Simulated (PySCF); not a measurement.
**NMR shielding calculation, with input and output: C₂H₉ClP₂Si**

- system: C₂H₉ClP₂Si, SMILES CC[Si](P)(P)Cl
- method: GIAO WP04/pcSseg-1 NMR shielding, non-relativistic, gas phase (PySCF 2.14.0)

The geometry comes from this level: GFN2-xTB. Figures and captions count atoms from 1; the log counts them from 0 in places.

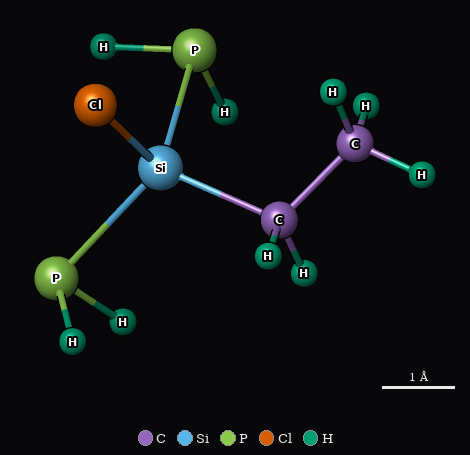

The structure as given in the input (ball-and-stick view, seen at a tilt). Bond lengths as drawn: Cl–Si 2.04 Å, C–C 1.52 Å, C–H 1.09 Å, C–Si 1.93 Å, H–P 1.38 to 1.39 Å and P–Si 2.27 to 2.28 Å.

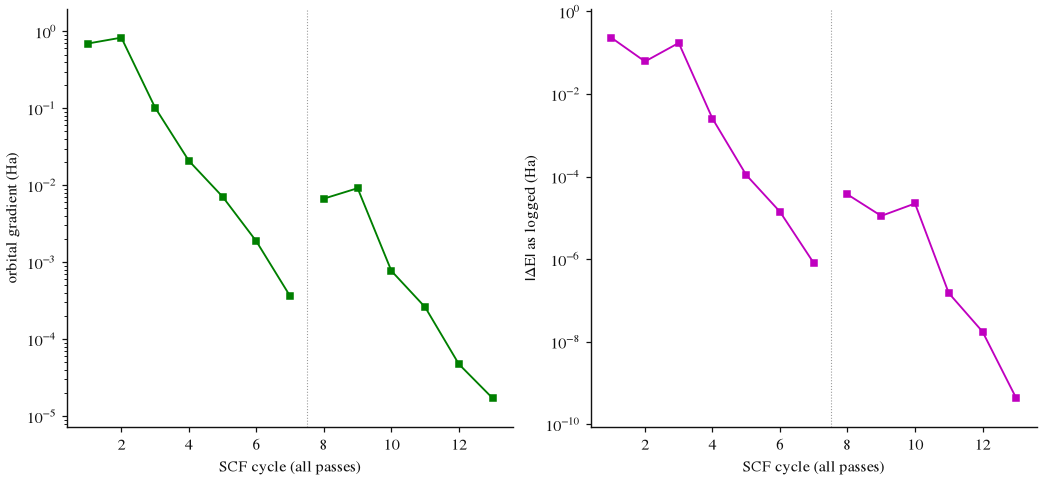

Convergence of the self-consistent field: orbital gradient and size of the energy change against the SCF cycle. The dotted line marks the change from a coarse to the final integration grid. The first 7 cycles use a coarse grid, the final grid takes over at cycle 8, and the field converges after 13 cycles in all.

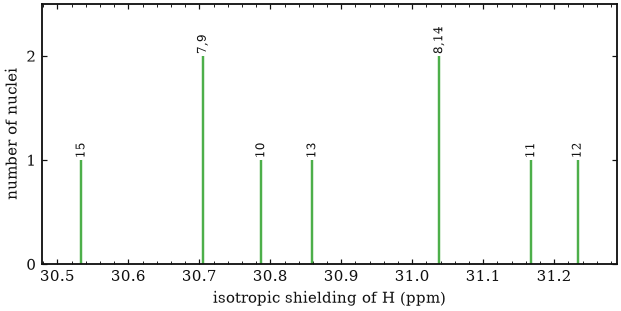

Isotropic shieldings of the hydrogen nuclei in this fixed geometry, labelled by atom number; shielding grows to the right, so chemical shift grows to the left. The least shielded is H15 (30.5 ppm), the most shielded H12 (31.2 ppm).

These pictures come from the run below.

**Input file**
```
{"job": {"kind": "nmr", "xc": "WP04", "basis": "pcSseg-1", "pop": true}, "charge": 0, "multiplicity": 1}
C     -1.958931    -0.596503    -0.437571
C     -0.894286     0.478262    -0.617904
Si     0.518479     0.314884     0.679569
P      0.882147    -1.898332     1.011026
P      2.392214     1.503371     0.170092
Cl    -0.163863     1.066155     2.451671
H     -2.728765    -0.507121    -1.201591
H     -1.516304    -1.589698    -0.510780
H     -2.429228    -0.506974     0.538345
H     -1.352988     1.463846    -0.528371
H     -0.479380     0.411117    -1.624945
H      1.467963    -2.088213    -0.231499
H      2.111246    -1.714441     1.621563
H      2.453317     1.033932    -1.132052
H      1.693965     2.637706    -0.209466
```

The first line tells a small driver script what to run in PySCF; the rest is the geometry in Å.

Run as:
```bash
OMP_NUM_THREADS=1 python <driver script> task.json out
```

**What the program printed**
```
coarse grid: 14248 points
cycle   1  E = -1530.6602964573  dE =  2.320e-01  |g| = 6.939e-01  |ddm| = 3.547e+00
cycle   2  E = -1530.5989285569  dE =  6.137e-02  |g| = 8.284e-01  |ddm| = 1.575e+00
cycle   3  E = -1530.7715402306  dE = -1.726e-01  |g| = 1.020e-01  |ddm| = 9.124e-01
cycle   4  E = -1530.7740729188  dE = -2.533e-03  |g| = 2.077e-02  |ddm| = 1.536e-01
cycle   5  E = -1530.7741818887  dE = -1.090e-04  |g| = 7.090e-03  |ddm| = 3.693e-02
cycle   6  E = -1530.7741958996  dE = -1.401e-05  |g| = 1.866e-03  |ddm| = 1.074e-02
cycle   7  E = -1530.7741967031  dE = -8.035e-07  |g| = 3.614e-04  |ddm| = 2.094e-03
final grid: 118288 points
cycle   8  E = -1530.8125450016  dE = -3.687e-05  |g| = 6.698e-03  |ddm| = 2.639e-02
cycle   9  E = -1530.8125338615  dE =  1.114e-05  |g| = 9.149e-03  |ddm| = 1.419e-02
cycle  10  E = -1530.8125561168  dE = -2.226e-05  |g| = 7.705e-04  |ddm| = 9.251e-03
cycle  11  E = -1530.8125562671  dE = -1.504e-07  |g| = 2.601e-04  |ddm| = 1.380e-03
cycle  12  E = -1530.8125562846  dE = -1.752e-08  |g| = 4.728e-05  |ddm| = 3.109e-04
cycle  13  E = -1530.8125562851  dE = -4.266e-10  |g| = 1.705e-05  |ddm| = 7.178e-05
converged SCF energy = -1530.8125562851

GIAO shielding tensors (ppm)
atom      isotropic    diamagn.    paramagn.     s11        s22        s33       span
  0 C      160.855     248.428     -87.573    151.924    160.641    170.000     18.075
  1 C      149.304     256.556    -107.252    138.139    145.677    164.095     25.957
  2 Si     275.207     883.035    -607.828    258.676    278.957    287.988     29.312
  3 P      535.074     971.027    -435.953    478.401    553.534    573.286     94.884
  4 P      516.080     970.314    -454.234    463.685    526.365    558.191     94.506
  5 Cl     935.415    1153.724    -218.310    891.487    917.361    997.395    105.908
  6 H       30.682      28.742       1.940     25.723     27.943     38.381     12.658
  7 H       31.035      32.076      -1.040     25.560     32.068     35.478      9.918
  8 H       30.727      30.682       0.045     26.399     30.188     35.595      9.196
  9 H       30.787      32.846      -2.059     27.153     29.830     35.379      8.226
 10 H       31.167      34.652      -3.485     26.754     30.614     36.134      9.381
 11 H       31.233      32.770      -1.537     26.793     28.653     38.252     11.459
 12 H       30.859      30.594       0.265     26.294     28.618     37.665     11.372
 13 H       31.040      32.885      -1.844     26.493     28.910     37.718     11.226
 14 H       30.534      31.812      -1.278     25.906     28.576     37.119     11.213
```

**Key numbers**

| quantity | value |
| --- | --- |
| outcome | converged |
| total energy | −1530.812556 hartree |
| HOMO | −8.52 eV |
| LUMO | −1.92 eV |
| dipole moment | 2.48 D |
| isotropic shielding, C | 149.3 to 160.9 ppm |
| isotropic shielding, Si | 275.2 ppm |
| isotropic shielding, P | 516.1 to 535.1 ppm |
| isotropic shielding, Cl | 935.4 ppm |
| isotropic shielding, H | 30.5 to 31.2 ppm |
| hardware | 1 CPU thread, shared host |
| wall time | 24 s |
| peak memory | 0.78 GiB |

Settings chosen away from the usual ones: WP04/pcSseg-1.

Hardware: one thread of Arm Neoverse V2. The machine was shared with other jobs.
